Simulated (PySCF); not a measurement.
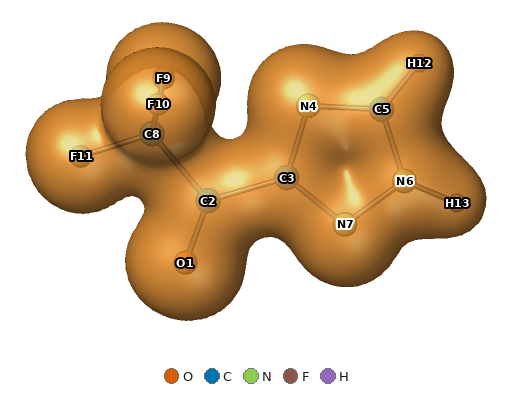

Figure 1: C$_{4}$H$_{2}$F$_{3}$N$_{3}$O (SMILES O=C(c1nc[nH]n1)C(F)(F)F). Isosurface of the electron density at 0.2 e/Å³ (orange), seen at a tilt.

Geometry: GFN2-xTB.

Theory: PBE0/pcSseg-1, SCF density, gas phase, non-relativistic in PySCF 2.14.0.

```xyz
13

O    -1.2308   -1.5108    1.5770
C    -1.0045   -0.6737    0.7508
C     0.3024   -0.3001    0.2233
N     0.4822    0.6628   -0.7181
C     1.7698    0.6821   -0.9065
N     2.3588   -0.2389   -0.1066
N     1.4409   -0.8614    0.6076
C    -2.1627    0.1560    0.1158
F    -2.2260   -0.0146   -1.2099
F    -2.0188    1.4656    0.3510
F    -3.3442   -0.2068    0.6166
H     2.2941    1.3217   -1.5850
H     3.3344   -0.4814   -0.0052
```

### Which contacts does the surface bridge?

At this value the surface is in one piece. It bridges the sampled C–O (1.20 Å), C–N (1.30 Å), N–N (1.32 Å) and C–F (1.33 Å) contacts, where the density stays above the isovalue. On the grid the lowest density along these lines, outside the cores, is 3 e/Å³ (C–O, 1.20 Å), 2.6 e/Å³ (C–N, 1.30 Å), 2.7 e/Å³ (N–N, 1.32 Å) and 1.9 e/Å³ (C–F, 1.33 Å).

Timing: the PBE0/pcSseg-1 NMR shielding run behind this (13 atoms in its input) took 37 s of wall time on one thread of Intel Xeon Platinum 8488C, with a peak memory of 0.84 GiB. The host was shared, so the time is rough.
